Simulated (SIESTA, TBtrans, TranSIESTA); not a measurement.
# 7 atomic layers of AlAs(001), As-terminated, between Pt(100) leads (relaxed at zero bias, lead layers held): electron transport, part 3 of 4

A study of how the conductance of 7 atomic layers of AlAs(001), As-terminated, between Pt(100) leads (relaxed at zero bias, lead layers held) changes with the level of theory. The current runs along the third cell vector; the first and last atoms are layers of the leads.

SIESTA 5.4.2, TranSIESTA 5.4.2 and TBtrans 5.4.2; PBE, numerical atomic orbitals (DZP), PseudoDojo norm-conserving files converted to PSML; other levels are named step by step (the session's first sound run).

So far, transmission at the Fermi level: step 5 (transmission at zero bias) 0.106. Also open channels of the lead: step 5 4.12.

## 7. Transmission at zero bias, case periodic cell

This step: PBE, numerical atomic orbitals (DZP), PseudoDojo norm-conserving files converted to PSML; Hamiltonian of the periodic cell between leads' self-energies (TBtrans 5.4.2).

Contents of TBT.fdf:

```
TS.Voltage 0 eV
TBT.HS DEV.TSHS
%block TBT.k
  14 0 0 0.0
  0 14 0 0.0
  0 0 1 0.0
%endblock TBT.k
%block TBT.Contour.line
  from -0.62 eV to 0.62 eV
  delta 0.04 eV
  method mid-rule
%endblock TBT.Contour.line
TBT.T.Bulk true
TBT.DOS.Gf true
TBT.T.Eig 0
TBT.Elecs.Eta 0.0001 eV
%include DEV.fdf
```

Started as:

```console
OMP_NUM_THREADS=1 mpirun -n 4 tbtrans TBT.fdf > periodic.tbt0.out
```

The log of the run:

```text
[set-up: chosen lines alone; mixer, timer, moment and ruler lines and repeats of a warning are left out throughout]
                           *  WELCOME TO TBtrans  *
reinit: Reading from file TBT.fdf
reinit: System Label: DEV
tbt: Number of transport k-points = 100
tbt: Electronic temperature (reference)             =  300.0000 K
tbt: No applied bias
tbt:           >> Electrodes <<
tbt: >> Left
tbt:   Chemical shift                               =    0.000000 eV
tbt:   Electronic temperature                       =  300.000000 K
[...]
tbt:   Electronic temperature                       =  300.000000 K
tbt:   Electrode self-energy imaginary Eta          =  0.1000E-03 eV
ts:              >> TBtrans contour <<
 Left principal cell is perfect!
 Right principal cell is perfect!
Region (17): [A]-device
  [ 9 -- 25 ]
  [ 1 -- 8 ]
  [ 9 -- 14 ]
  [ 26 -- 33 ]
  [ 19 -- 25 ]
Region (3): [TRI] device region
tbt: [memory] sum of electrode and sparse: 13.488 MB
tbt: Estimated file size of DEV.TBT.nc: 7.200 MB
[...]
Currents (ensure entire Fermi function window):
Left -> Right, V [V] / I [A]:  0.00000     V /  0.00000     A
Left -> Right, V [V] / P [W]:  0.00000     V /  0.00000     W
```

The job ended after 5.2 min (4 MPI ranks of Arm Neoverse V1, shared host; peak memory 0.23 GiB).

One spin. The transmission by energy, zero at the Fermi level:

```
energy (eV)  transmission
     -0.600        0.0554
     -0.520        0.0635
     -0.440        0.0755
     -0.400        0.0801
     -0.320         0.125
     -0.240         0.129
     -0.200         0.141
     -0.160         0.129
     -0.120         0.115
     -0.040         0.113
      0.000         0.105
      0.040        0.0959
      0.120         0.118
      0.160         0.118
      0.240         0.144
      0.280         0.145
      0.320         0.141
      0.400         0.103
      0.440        0.0979
      0.480         0.111
      0.520        0.0966
      0.560         0.111
      0.600         0.105
```

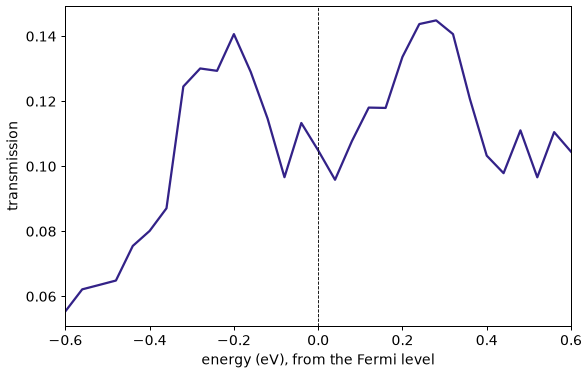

Transmission against energy.

The conductance is 0.105 G0, within 0.5 % of that of the case PBE, DZP. Per area that is a resistance of 0.0194 Ω µm².

## 8. The junction at zero bias, case basis SZP, periodic cell

This step: PBE, numerical atomic orbitals (SZP), PseudoDojo norm-conserving files converted to PSML; periodic run of the junction (SIESTA 5.4.2).

Changed here: basis SZP, periodic cell. A smaller basis is cheaper as a rule and a larger one more complete; the conductance shows what that is worth. The electrode was run again at this level first.

Contents of DEV.fdf:

```
SystemLabel DEV
NumberOfAtoms 33
NumberOfSpecies 3
%block ChemicalSpeciesLabel
  1 78 Pt
  2 33 As
  3 13 Al
%endblock ChemicalSpeciesLabel
LatticeConstant 1.0 Ang
%block LatticeVectors
  3.970000 0.000000 0.000000
  0.000000 3.970000 0.000000
  0.000000 0.000000 36.021631
%endblock LatticeVectors
AtomicCoordinatesFormat Ang
%block AtomicCoordinatesAndAtomicSpecies
  0.000000 0.000000 0.992500 1
  1.985000 1.985000 0.992500 1
  1.985000 0.000000 2.977500 1
  0.000000 1.985000 2.977500 1
  0.000000 0.000000 4.962500 1
  1.985000 1.985000 4.962500 1
  1.985000 0.000000 6.947500 1
  0.000000 1.985000 6.947500 1
  0.000000 -0.000000 8.962629 1
  1.985000 1.985000 8.891294 1
  1.985000 -0.000000 10.849076 1
  0.000000 1.985000 11.039874 1
  0.000000 -0.000000 12.613315 2
  1.985000 0.000000 14.092513 3
  1.985000 1.985000 15.547355 2
  -0.000000 1.985000 17.018196 3
  -0.000000 0.000000 18.488930 2
  1.985000 -0.000000 19.944064 3
  1.985000 1.985000 21.424684 2
  1.985000 -0.000000 23.190925 1
  -0.000000 1.985000 22.997208 1
  0.000000 0.000000 25.149768 1
  1.985000 1.985000 25.078226 1
  1.985000 -0.000000 27.080529 1
  0.000000 1.985000 27.111269 1
  0.000000 0.000000 29.074131 1
  1.985000 1.985000 29.074131 1
  1.985000 0.000000 31.059131 1
  0.000000 1.985000 31.059131 1
  0.000000 0.000000 33.044131 1
  1.985000 1.985000 33.044131 1
  1.985000 0.000000 35.029131 1
  0.000000 1.985000 35.029131 1
%endblock AtomicCoordinatesAndAtomicSpecies
XC.Functional GGA
XC.Authors PBE
PAO.BasisSize SZP
PAO.EnergyShift 0.01 Ry
PAO.SplitNorm 0.15
Mesh.Cutoff 300 Ry
ElectronicTemperature 300 K
Spin non-polarized
MaxSCFIterations 200
SCF.MustConverge true
SCF.DM.Tolerance 0.0001
SCF.H.Tolerance 0.001 eV
SCF.Mixer.Method Pulay
SCF.Mixer.Weight 0.05
SCF.Mixer.History 10
WriteMullikenPop 1
%block kgrid.MonkhorstPack
  8 0 0 0.0
  0 8 0 0.0
  0 0 2 0.0
%endblock kgrid.MonkhorstPack
%block TS.Elecs
  Left
  Right
%endblock TS.Elecs
%block TS.Elec.Left
  HS ELEC.TSHS
  DM-init bulk
  chemical-potential Left
  semi-inf-direction -A3
  electrode-position 1
  bulk true
  Eta 0.0001 eV
  Out-of-core true
  tbt.Out-of-core false
%endblock TS.Elec.Left
%block TS.Elec.Right
  HS ELEC.TSHS
  DM-init bulk
  chemical-potential Right
  semi-inf-direction +A3
  electrode-position end -1
  bulk true
  Eta 0.0001 eV
  Out-of-core true
  tbt.Out-of-core false
%endblock TS.Elec.Right
%block TS.ChemPots
  Left
  Right
%endblock TS.ChemPots
%block TS.ChemPot.Left
  mu V/2
  contour.eq
    begin
      C-Left
      T-Left
    end
%endblock TS.ChemPot.Left
%block TS.Contour.C-Left
  part circle
  from -120.0 eV + V/2 to -10 kT + V/2
  points 40
  method g-legendre
%endblock TS.Contour.C-Left
%block TS.Contour.T-Left
  part tail
  from prev to inf
  points 10
  method g-fermi
%endblock TS.Contour.T-Left
%block TS.ChemPot.Right
  mu -V/2
  contour.eq
    begin
      C-Right
      T-Right
    end
%endblock TS.ChemPot.Right
%block TS.Contour.C-Right
  part circle
  from -120.0 eV - V/2 to -10 kT - V/2
  points 40
  method g-legendre
%endblock TS.Contour.C-Right
%block TS.Contour.T-Right
  part tail
  from prev to inf
  points 10
  method g-fermi
%endblock TS.Contour.T-Right
TS.Elecs.Neglect.Principal true
TS.Contours.Eq.Pole 2.5 eV
%block TS.Contours.nEq
  neq
%endblock TS.Contours.nEq
%block TS.Contour.nEq.neq
  part line
  from -|V|/2 - 5 kT to |V|/2 + 5 kT
  delta 0.02 eV
  method mid-rule
%endblock TS.Contour.nEq.neq
Diag.ParallelOverK true
SaveElectrostaticPotential true
DM.UseSaveDM true
SolutionMethod diagon
TS.HS.Save true
```

Started as:

```console
OMP_NUM_THREADS=1 mpirun -n 4 siesta DEV.fdf > szp.scf0.out
```

The log of the run:

```text
[...]
initatomlists: Number of atoms, orbitals, and projectors:     33   421   958
siesta: k-grid: Number of k-points = 77
Attempting to read DM from file... Failed...
InitMesh: MESH = 48 x 48 x 384 = 884736
[...]
iscf     Eharris(eV)        E_KS(eV)     FreeEng(eV)     dDmax    Ef(eV) dHmax(eV)
[...]
scf:   33  -104088.623824  -104088.623830  -104088.742377  0.000046 -2.622991  0.004011
   scf:   34  -104088.623818  -104088.623824  -104088.742376  0.000023 -2.623122  0.004826
   scf:   35  -104088.623824  -104088.623824  -104088.742377  0.000060 -2.623133  0.001393
   scf:   36  -104088.623818  -104088.623821  -104088.742377  0.000023 -2.623216  0.000813
[...]
SCF Convergence by DM+H criterion
max |DM_out - DM_in|         :     0.0000227896
max |H_out - H_in|      (eV) :     0.0008126552
SCF cycle converged after 36 iterations
siesta:         Total = -104088.623821
siesta:         Fermi =      -2.623216
Job completed
```

Wall time 4.6 min (4 MPI ranks); peak memory 1.2 GiB.

Counted from each run's Fermi level, the end layer's on-site energies lie 1.8e-4 eV from those of the bulk electrode, a small step on average.

## 9. T(E) at 0 V, case basis SZP, periodic cell

This step: PBE, numerical atomic orbitals (SZP), PseudoDojo norm-conserving files converted to PSML; Hamiltonian of the periodic cell between leads' self-energies (TBtrans 5.4.2).

TBT.fdf is that of step 7.

Started as:

```console
OMP_NUM_THREADS=1 mpirun -n 4 tbtrans TBT.fdf > szp.tbt0.out
```

The log of the run:

```text
[set-up: chosen lines alone; mixer, timer, moment and ruler lines and repeats of a warning are left out throughout]
                           *  WELCOME TO TBtrans  *
reinit: Reading from file TBT.fdf
reinit: System Label: DEV
tbt: Number of transport k-points = 100
tbt: Electronic temperature (reference)             =  300.0000 K
tbt: No applied bias
tbt:           >> Electrodes <<
tbt: >> Left
tbt:   Chemical shift                               =    0.000000 eV
tbt:   Electronic temperature                       =  300.000000 K
[...]
tbt:   Electronic temperature                       =  300.000000 K
tbt:   Electrode self-energy imaginary Eta          =  0.1000E-03 eV
ts:              >> TBtrans contour <<
 Left principal cell is perfect!
 Right principal cell is perfect!
Region (17): [A]-device
  [ 9 -- 25 ]
  [ 1 -- 8 ]
  [ 9 -- 14 ]
  [ 26 -- 33 ]
  [ 19 -- 25 ]
Region (3): [TRI] device region
tbt: [memory] sum of electrode and sparse: 8.036 MB
tbt: Estimated file size of DEV.TBT.nc: 5.023 MB
[...]
Currents (ensure entire Fermi function window):
Left -> Right, V [V] / I [A]:  0.00000     V /  0.00000     A
Left -> Right, V [V] / P [W]:  0.00000     V /  0.00000     W
```

Elapsed: 1.8 min, on 4 MPI ranks; peak memory 0.21 GiB.

One spin. Table of transmission by energy, zero at the Fermi level:

```
energy (eV)  transmission
     -0.600        0.0571
     -0.520        0.0671
     -0.440        0.0795
     -0.400        0.0842
     -0.320         0.136
     -0.240         0.131
     -0.200         0.142
     -0.160         0.123
     -0.120         0.112
     -0.040         0.106
      0.000         0.104
      0.040        0.0866
      0.120         0.116
      0.160         0.109
      0.240         0.124
      0.280         0.131
      0.320         0.126
      0.400        0.0985
      0.440        0.0905
      0.520        0.0919
      0.560         0.104
      0.600        0.0991
```

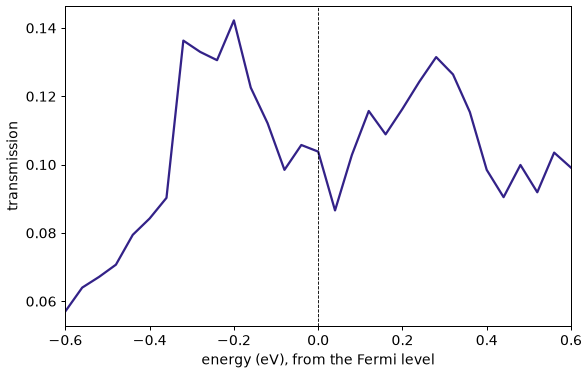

Transmission, plotted against energy.

The conductance is 0.100 G0, 4.7 % under that of the case PBE, DZP. Per area that is a resistance of 0.0203 Ω µm².

## 10. The junction at zero bias, case functional LDA, periodic cell

This step: LDA, numerical atomic orbitals (DZP), PseudoDojo norm-conserving files converted to PSML; periodic run of the junction (SIESTA 5.4.2).

Changed here: functional LDA, periodic cell. The functional moves the levels of the channel against the Fermi level. The electrode was run again at this level first.

DEV.fdf: that of step 8 with these lines changed.

```diff
@@ -50,5 +50,5 @@
 %endblock AtomicCoordinatesAndAtomicSpecies
-XC.Functional GGA
-XC.Authors PBE
-PAO.BasisSize SZP
+XC.Functional LDA
+XC.Authors PW92
+PAO.BasisSize DZP
 PAO.EnergyShift 0.01 Ry
```

Started as:

```console
OMP_NUM_THREADS=1 mpirun -n 4 siesta DEV.fdf > lda.scf0.out
```

The log of the run:

```text
[...]
initatomlists: Number of atoms, orbitals, and projectors:     33   605   958
siesta: k-grid: Number of k-points = 77
Attempting to read DM from file... Failed...
InitMesh: MESH = 48 x 48 x 384 = 884736
[...]
iscf     Eharris(eV)        E_KS(eV)     FreeEng(eV)     dDmax    Ef(eV) dHmax(eV)
[...]
scf:   31  -104154.760704  -104154.760713  -104154.879391  0.000051 -2.851489  0.002069
   scf:   32  -104154.760719  -104154.760716  -104154.879391  0.000038 -2.851461  0.002032
   scf:   33  -104154.760707  -104154.760711  -104154.879392  0.000069 -2.851547  0.001099
   scf:   34  -104154.760721  -104154.760716  -104154.879393  0.000028 -2.851520  0.000715
[...]
SCF Convergence by DM+H criterion
max |DM_out - DM_in|         :     0.0000275607
max |H_out - H_in|      (eV) :     0.0007149289
SCF cycle converged after 34 iterations
siesta:         Total = -104154.760716
siesta:         Fermi =      -2.851520
Job completed
```

It took 10 min on 4 MPI ranks; peak memory 1.5 GiB.

Counted from each run's Fermi level, the end layer's on-site energies lie 0.0011 eV from those of the bulk electrode, a small step on average. The largest force on an atom between the electrode layers is 0.44 eV/Å.

## 11. T(E) at 0 V, case functional LDA, periodic cell

This step: LDA, numerical atomic orbitals (DZP), PseudoDojo norm-conserving files converted to PSML; Hamiltonian of the periodic cell between leads' self-energies (TBtrans 5.4.2).

TBT.fdf is that of step 9.

Started as:

```console
OMP_NUM_THREADS=1 mpirun -n 4 tbtrans TBT.fdf > lda.tbt0.out
```

The log of the run:

```text
[set-up: chosen lines alone; mixer, timer, moment and ruler lines and repeats of a warning are left out throughout]
                           *  WELCOME TO TBtrans  *
reinit: Reading from file TBT.fdf
reinit: System Label: DEV
tbt: Number of transport k-points = 100
tbt: Electronic temperature (reference)             =  300.0000 K
tbt: No applied bias
tbt:           >> Electrodes <<
tbt: >> Left
tbt:   Chemical shift                               =    0.000000 eV
tbt:   Electronic temperature                       =  300.000000 K
[...]
tbt:   Electronic temperature                       =  300.000000 K
tbt:   Electrode self-energy imaginary Eta          =  0.1000E-03 eV
ts:              >> TBtrans contour <<
 Left principal cell is perfect!
 Right principal cell is perfect!
Region (17): [A]-device
  [ 9 -- 25 ]
  [ 1 -- 8 ]
  [ 9 -- 14 ]
  [ 26 -- 33 ]
  [ 19 -- 25 ]
Region (3): [TRI] device region
tbt: [memory] sum of electrode and sparse: 13.497 MB
tbt: Estimated file size of DEV.TBT.nc: 7.200 MB
[...]
Currents (ensure entire Fermi function window):
Left -> Right, V [V] / I [A]:  0.00000     V /  0.00000     A
Left -> Right, V [V] / P [W]:  0.00000     V /  0.00000     W
```

Elapsed: 5.1 min, on 4 MPI ranks; peak memory 0.23 GiB.

One spin. Table of transmission by energy, zero at the Fermi level:

```
energy (eV)  transmission
     -0.600        0.0610
     -0.520        0.0700
     -0.400        0.0884
     -0.320         0.128
     -0.240         0.141
     -0.200         0.156
     -0.120         0.130
     -0.040         0.126
      0.000         0.119
      0.040         0.108
      0.120         0.132
      0.240         0.161
      0.280         0.167
      0.320         0.162
      0.400         0.115
      0.520         0.111
      0.560         0.128
      0.600         0.116
```

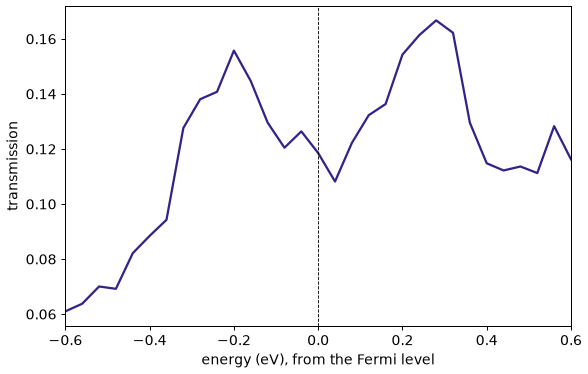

Transmission, plotted against energy.

The conductance is 0.119 G0, 13 % over that of the case PBE, DZP. Per area that is a resistance of 0.0171 Ω µm².

## 12. Self-consistent junction, 0 V

This step: PBE, numerical atomic orbitals (DZP), PseudoDojo norm-conserving files converted to PSML; periodic run of the junction (SIESTA 5.4.2).

 The transverse mesh named in this case acts in the transmission step alone.

DEV.fdf: that of step 10 with these lines changed.

```diff
@@ -50,4 +50,4 @@
 %endblock AtomicCoordinatesAndAtomicSpecies
-XC.Functional LDA
-XC.Authors PW92
+XC.Functional GGA
+XC.Authors PBE
 PAO.BasisSize DZP
```

Started as:

```console
OMP_NUM_THREADS=1 mpirun -n 4 siesta DEV.fdf > dense.scf0.out
```

The log of the run:

```text
[...]
initatomlists: Number of atoms, orbitals, and projectors:     33   605   958
siesta: k-grid: Number of k-points = 77
Attempting to read DM from file... Failed...
InitMesh: MESH = 48 x 48 x 384 = 884736
[...]
iscf     Eharris(eV)        E_KS(eV)     FreeEng(eV)     dDmax    Ef(eV) dHmax(eV)
[...]
scf:   34  -104095.445144  -104095.445143  -104095.562392  0.000037 -2.527632  0.002147
   scf:   35  -104095.445137  -104095.445140  -104095.562393  0.000040 -2.527734  0.002084
   scf:   36  -104095.445138  -104095.445139  -104095.562393  0.000017 -2.527748  0.001429
   scf:   37  -104095.445125  -104095.445132  -104095.562393  0.000029 -2.527830  0.000888
[...]
SCF Convergence by DM+H criterion
max |DM_out - DM_in|         :     0.0000288733
max |H_out - H_in|      (eV) :     0.0008881744
SCF cycle converged after 37 iterations
siesta:         Total = -104095.445132
siesta:         Fermi =      -2.527830
Job completed
```

It took 12 min on 4 MPI ranks; peak memory 1.5 GiB.

Counted from each run's Fermi level, the end layer's on-site energies lie 0.0012 eV from those of the bulk electrode, a small step on average.

[end of part 3 of 4]

[Logs are printed without paths, hosts, clocks, repeated set-up lines and the standing remarks that a program may print on its own settings, such as how far it seeks lower states.]

[Hosts, paths, dates, database ids (printed as entryN), source tags and the programs' standing remarks are cut or masked in the printed files.]

[The hand estimate by Mott's formula is printed only where it lies within 25 % of the full integral.]
